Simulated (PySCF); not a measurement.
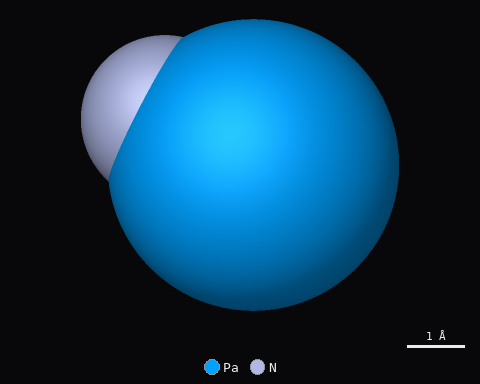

A diatomic species, drawn at its r2SCAN/ANO-RCC-VDZP (UKS) bond length. Charge 0, triplet. Singly occupied orbitals: φ↑ σ↑. Program: PySCF 2.14.0; spin-free X2C-1e, Gaussian nucleus.

Give the equilibrium distance, the harmonic wavenumber and the dissociation energy to ground-configuration atoms with HF/ANO-RCC-VDZP (UHF); PBE/ANO-RCC-VDZP (UKS); PW91/ANO-RCC-VDZP (UKS); TPSSh/ANO-RCC-VDZP (UKS); r2SCAN/ANO-RCC-VDZP (UKS).

The species is PaN.

```json
{"level": "HF/ANO-RCC-VDZP (UHF)", "r_e (Å)": "1.773", "ω_e (cm⁻¹)": "1082", "D_e (eV)": "3.26"}
{"level": "PBE/ANO-RCC-VDZP (UKS)", "r_e (Å)": "1.788", "ω_e (cm⁻¹)": "1010", "D_e (eV)": "7.70"}
{"level": "PW91/ANO-RCC-VDZP (UKS)", "r_e (Å)": "1.787", "ω_e (cm⁻¹)": "1010", "D_e (eV)": "7.70"}
{"level": "TPSSh/ANO-RCC-VDZP (UKS)", "r_e (Å)": "1.781", "ω_e (cm⁻¹)": "1028", "D_e (eV)": "6.99"}
{"level": "r2SCAN/ANO-RCC-VDZP (UKS)", "r_e (Å)": "1.780", "ω_e (cm⁻¹)": "1031", "D_e (eV)": "6.88"}
```

The run warned: occupation changed along the curve; the curve is not smooth near the minimum.
